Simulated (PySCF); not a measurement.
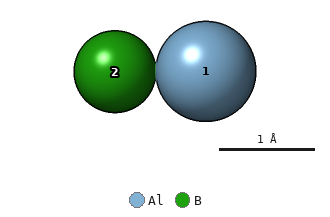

The structure as given in the input (ball-and-stick view, seen on its broad side; atoms are numbered from 1 in the order of the input). Sticks mark near contacts.

# AlB: single-point calculation

System: AlB, multiplicity 3.
Method: UHF/jorge-dzp-dkh, ccsd(t) (PySCF 2.14.0).

Some settings of this run were made unusual or wrong on purpose.

**The input**
```python
from pyscf import gto, scf, cc

mol = gto.M(
    atom='Al 0 0 0; B 0 0 1.809',
    basis='jorge-dzp-dkh',
    charge=0,
    spin=2,
    unit='bohr',
    verbose=4,
)
mf = scf.UHF(mol)
mf = mf.sfx2c1e()
mf = mf.density_fit(auxbasis='def2-universal-jkfit')
mf.kernel()
mycc = cc.CCSD(mf)
mycc.kernel()
mycc.ccsd_t()
mf.dip_moment()
print('orbital energies (hartree):', [e[max(0, n-3):n+3].round(4) for e, n in zip(mf.mo_energy, mol.nelec)])
```

Machine: 1 CPU thread, shared host.

Launched with:
```bash
OMP_NUM_THREADS=1 python input.py
```

**What the program printed**
```
PySCF version 2.14.0

[INPUT] verbose = 4
[INPUT] num. atoms = 2
[INPUT] num. electrons = 18
[INPUT] charge = 0
[INPUT] spin (= nelec alpha-beta = 2S) = 2
[INPUT] symmetry False subgroup None
[INPUT] Mole.unit = bohr
[INPUT] Symbol           X                Y                Z      unit          X                Y                Z       unit  Magmom
[INPUT]  1 Al     0.000000000000   0.000000000000   0.000000000000 AA    0.000000000000   0.000000000000   0.000000000000 Bohr   0.0
[INPUT]  2 B      0.000000000000   0.000000000000   0.957281574554 AA    0.000000000000   0.000000000000   1.809000000000 Bohr   0.0

nuclear repulsion = 35.9314538419016
number of shells = 19
number of NR pGTOs = 73
number of NR cGTOs = 39
basis = jorge-dzp-dkh
ecp = {}

******** <class 'pyscf.df.df_jk.DFsfX2C1eUHF'> ********
method = DFsfX2C1eUHF
initial guess = minao
damping factor = 0
level_shift factor = 0
DIIS = <class 'pyscf.scf.diis.CDIIS'>
diis_start_cycle = 1
diis_space = 8
diis_damp = 0
SCF conv_tol = 1e-09
SCF conv_tol_grad = None
SCF max_cycles = 50
direct_scf = False
number electrons alpha = 10  beta = 8

******** <class 'pyscf.x2c.sfx2c1e.SpinFreeX2CHelper'> ********
approx = 1e
xuncontract = 1
Set gradient conv threshold to 3.16228e-05
******** <class 'pyscf.df.df.DF'> ********
auxbasis = def2-universal-jkfit
init E= -267.721369568961
  alpha nocc = 10  HOMO = -0.197045319905982  LUMO = 0.0801771792750242

WARN: beta  nocc = 8  HOMO -0.250782997928593 >= LUMO -0.250782997917073

WARN: HOMO -0.197045319905982 >= LUMO -0.250782997917073

cycle= 1 E= -265.659046421727  delta_E= 2.06  |g|= 0.205  |ddm|= 1.64
  alpha nocc = 10  HOMO = -0.339151524732721  LUMO = 0.117100243167849
  beta  nocc = 8  HOMO = -0.360252860854679  LUMO = -0.0223341761803585
  HOMO = -0.339151524733  LUMO = -0.0223341761804  gap/eV = 8.62104
cycle= 2 E= -265.691291161787  delta_E= -0.0322  |g|= 0.0734  |ddm|= 0.437
  alpha nocc = 10  HOMO = -0.337672647373545  LUMO = 0.127579687269216
  beta  nocc = 8  HOMO = -0.377912002761519  LUMO = -0.00606344293639071
  HOMO = -0.337672647374  LUMO = -0.00606344293639  gap/eV = 9.02355
cycle= 3 E= -265.696216985921  delta_E= -0.00493  |g|= 0.0285  |ddm|= 0.129
  alpha nocc = 10  HOMO = -0.337268194830287  LUMO = 0.130657096987607
  beta  nocc = 8  HOMO = -0.372944192781191  LUMO = 0.00336401795703374
  HOMO = -0.33726819483  LUMO = 0.00336401795703  gap/eV = 9.26907
cycle= 4 E= -265.698293037268  delta_E= -0.00208  |g|= 0.0123  |ddm|= 0.0946
  alpha nocc = 10  HOMO = -0.339651636440173  LUMO = 0.130586463238931
  beta  nocc = 8  HOMO = -0.37593778927225  LUMO = 0.000893521917909331
  HOMO = -0.33965163644  LUMO = 0.000893521917909  gap/eV = 9.26671
cycle= 5 E= -265.698797737293  delta_E= -0.000505  |g|= 0.00572  |ddm|= 0.0548
  alpha nocc = 10  HOMO = -0.339482712771613  LUMO = 0.131087355548056
  beta  nocc = 8  HOMO = -0.373643072385207  LUMO = 0.00141406919755078
  HOMO = -0.339482712772  LUMO = 0.00141406919755  gap/eV = 9.27627
cycle= 6 E= -265.698911681512  delta_E= -0.000114  |g|= 0.00271  |ddm|= 0.0291
  alpha nocc = 10  HOMO = -0.339248112523094  LUMO = 0.131389474115395
  beta  nocc = 8  HOMO = -0.372737034028546  LUMO = 0.00100591071346854
  HOMO = -0.339248112523  LUMO = 0.00100591071347  gap/eV = 9.25878
cycle= 7 E= -265.69893818575  delta_E= -2.65e-05  |g|= 0.00111  |ddm|= 0.0163
  alpha nocc = 10  HOMO = -0.339060328496672  LUMO = 0.131463609354453
  beta  nocc = 8  HOMO = -0.371989567478344  LUMO = 0.00104854143354374
  HOMO = -0.339060328497  LUMO = 0.00104854143354  gap/eV = 9.25483
cycle= 8 E= -265.698943116115  delta_E= -4.93e-06  |g|= 0.000496  |ddm|= 0.00655
  alpha nocc = 10  HOMO = -0.338986601768852  LUMO = 0.131479742355169
  beta  nocc = 8  HOMO = -0.371656056821593  LUMO = 0.00106040764307737
  HOMO = -0.338986601769  LUMO = 0.00106040764308  gap/eV = 9.25315
cycle= 9 E= -265.698944246471  delta_E= -1.13e-06  |g|= 0.000197  |ddm|= 0.00376
  alpha nocc = 10  HOMO = -0.339015405715294  LUMO = 0.131485088211096
  beta  nocc = 8  HOMO = -0.371595599601612  LUMO = 0.0010464793309881
  HOMO = -0.339015405715  LUMO = 0.00104647933099  gap/eV = 9.25356
cycle= 10 E= -265.698944430905  delta_E= -1.84e-07  |g|= 9.91e-05  |ddm|= 0.00124
  alpha nocc = 10  HOMO = -0.339007499435787  LUMO = 0.131495462652007
  beta  nocc = 8  HOMO = -0.371546501199525  LUMO = 0.00104572208533881
  HOMO = -0.339007499436  LUMO = 0.00104572208534  gap/eV = 9.25332
cycle= 11 E= -265.698944490773  delta_E= -5.99e-08  |g|= 2.67e-05  |ddm|= 0.000837
  alpha nocc = 10  HOMO = -0.339003536234799  LUMO = 0.131496563139158
  beta  nocc = 8  HOMO = -0.371541870273646  LUMO = 0.0010437395724088
  HOMO = -0.339003536235  LUMO = 0.00104373957241  gap/eV = 9.25316
cycle= 12 E= -265.698944494578  delta_E= -3.8e-09  |g|= 7.17e-06  |ddm|= 0.000212
  alpha nocc = 10  HOMO = -0.339002123517353  LUMO = 0.131496356410442
  beta  nocc = 8  HOMO = -0.371543689317861  LUMO = 0.00104276555340554
  HOMO = -0.339002123517  LUMO = 0.00104276555341  gap/eV = 9.25309
cycle= 13 E= -265.698944494775  delta_E= -1.97e-10  |g|= 1.83e-06  |ddm|= 4.96e-05
  alpha nocc = 10  HOMO = -0.339001879001152  LUMO = 0.131496354629461
  beta  nocc = 8  HOMO = -0.371543552665422  LUMO = 0.00104294372994688
  HOMO = -0.339001879001  LUMO = 0.00104294372995  gap/eV = 9.25309
Extra cycle  E= -265.698944494781  delta_E= -6.42e-12  |g|= 1.01e-06  |ddm|= 4.62e-06
converged SCF energy = -265.698944494781  <S^2> = 2.0226779  2S+1 = 3.0150807

******** <class 'pyscf.cc.dfuccsd.UCCSD'> ********
CC2 = 0
CCSD nocc = (np.int64(10), np.int64(8)), nmo = (39, 39)
max_cycle = 50
direct = 0
conv_tol = 1e-07
conv_tol_normt = 1e-06
diis_space = 6
diis_start_cycle = 0
diis_start_energy_diff = 1e+09
Init t2, MP2 energy = -0.173144652714256
Init E_corr(UCCSD) = -0.173144652715733
cycle = 1  E_corr(UCCSD) = -0.190566123826661  dE = -0.0174214711  norm(t1,t2) = 0.0679223
cycle = 2  E_corr(UCCSD) = -0.196332103683688  dE = -0.00576597986  norm(t1,t2) = 0.0318681
cycle = 3  E_corr(UCCSD) = -0.200526384387197  dE = -0.0041942807  norm(t1,t2) = 0.0187955
cycle = 4  E_corr(UCCSD) = -0.200438331001883  dE = 8.80533853e-05  norm(t1,t2) = 0.0051774
cycle = 5  E_corr(UCCSD) = -0.200444020437119  dE = -5.68943524e-06  norm(t1,t2) = 0.00196172
cycle = 6  E_corr(UCCSD) = -0.200488284894299  dE = -4.42644572e-05  norm(t1,t2) = 0.000822757
cycle = 7  E_corr(UCCSD) = -0.200477618472928  dE = 1.06664214e-05  norm(t1,t2) = 0.000322649
cycle = 8  E_corr(UCCSD) = -0.200480009254061  dE = -2.39078113e-06  norm(t1,t2) = 0.000108367
cycle = 9  E_corr(UCCSD) = -0.200482440552564  dE = -2.4312985e-06  norm(t1,t2) = 4.12101e-05
cycle = 10  E_corr(UCCSD) = -0.200481386447673  dE = 1.05410489e-06  norm(t1,t2) = 1.38056e-05
cycle = 11  E_corr(UCCSD) = -0.200480970289532  dE = 4.16158141e-07  norm(t1,t2) = 4.6942e-06
cycle = 12  E_corr(UCCSD) = -0.200480959630768  dE = 1.06587644e-08  norm(t1,t2) = 2.07577e-06
cycle = 13  E_corr(UCCSD) = -0.200481038536921  dE = -7.89061533e-08  norm(t1,t2) = 8.9161e-07
```

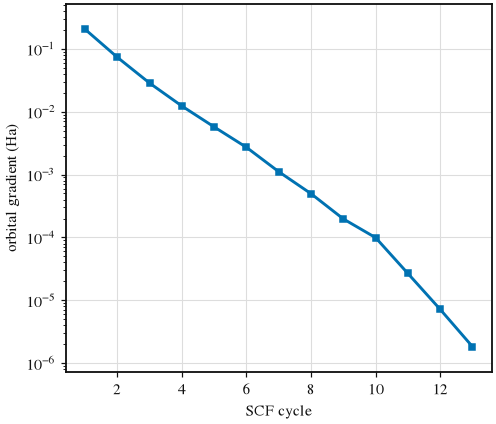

Convergence of the self-consistent field: orbital gradient against the SCF cycle. The residual falls at every step.

```
UCCSD converged
E(UCCSD) = -265.899425533318  E_corr = -0.2004810385369212
UCCSD(T) correction = -0.00547628216057473
Dipole moment(X, Y, Z, Debye):  0.00000, -0.00000, -1.40033
orbital energies (hartree): [array([-0.4787, -0.4108, -0.339 ,  0.0861,  0.1022,  0.1053]), array([-3.3637e+00, -5.0210e-01, -3.7150e-01,  1.0000e-03,  1.2400e-02,
        1.3150e-01])]
```

**Outcome**

| quantity | value |
| --- | --- |
| outcome | converged |
| SCF energy | −265.698944 hartree |
| (T) correction | −0.005476 hartree |
| ⟨S²⟩ | 2.023 |
| dipole moment | 1.40 D |
| wall time | 5.1 s |

Some settings of this run were drawn to be unusual or wrong. It converged; results that depend on the unusual settings are not reference values.

Hardware: one thread of Intel Xeon Platinum 8488C. The machine was shared with other jobs.
